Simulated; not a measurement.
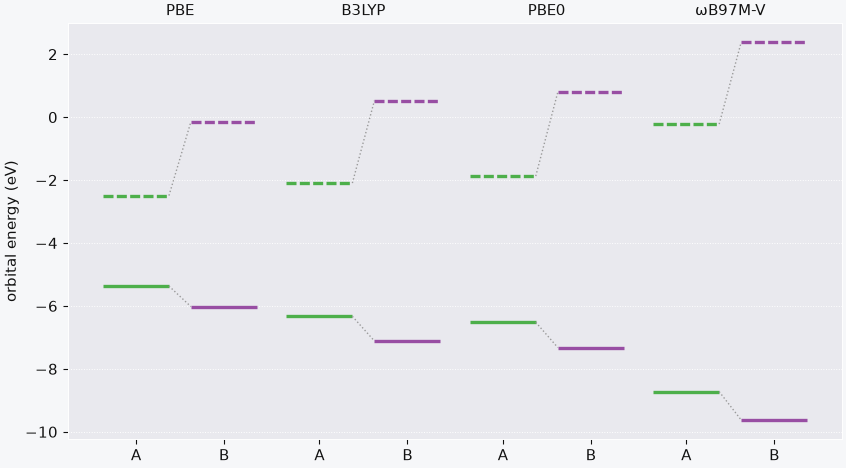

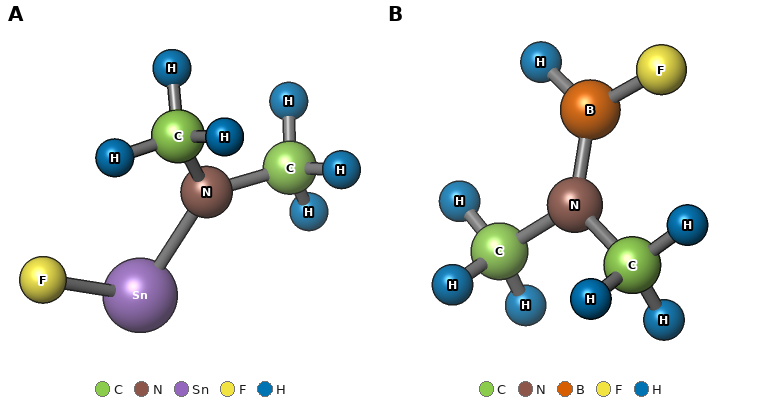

One change: A, C₂H₆FNSn (SMILES C[N](C)[Sn][F]), becomes B, C₂H₇BFN (SMILES CN(C)BF). SnF (bound through Sn) on N is replaced by BHF (bound through B). HOMO (solid) and LUMO (dashed) computed in def2-TZVPP at PBE0-D4/def2-TZVP geometries, both minima by their frequencies, gas phase. Empty levels above zero depend strongly on the basis.

What does the change do to HOMO and LUMO?

Answer. PBE: the HOMO falls by 0.66 eV, the LUMO rises by 2.35 eV, and the separation goes from 2.87 to 5.88 eV. B3LYP: the HOMO falls by 0.78 eV, the LUMO rises by 2.62 eV, and the separation goes from 4.23 to 7.63 eV. PBE0: the HOMO falls by 0.80 eV, the LUMO rises by 2.66 eV, and the separation goes from 4.65 to 8.11 eV. ωB97M-V: the HOMO falls by 0.90 eV, the LUMO rises by 2.60 eV, and the separation goes from 8.50 to 12.00 eV.

Do the functionals agree on the effect?

Answer. They agree on the direction for both levels; the HOMO shift lies between −0.90 and −0.66 eV and the LUMO shift between 2.35 and 2.66 eV, while the separations themselves differ by up to 6.1 eV between functionals.

Note: core potentials past krypton; spin-orbit coupling is left out, and with Sn it can shift these values; one conformer of each flexible molecule.
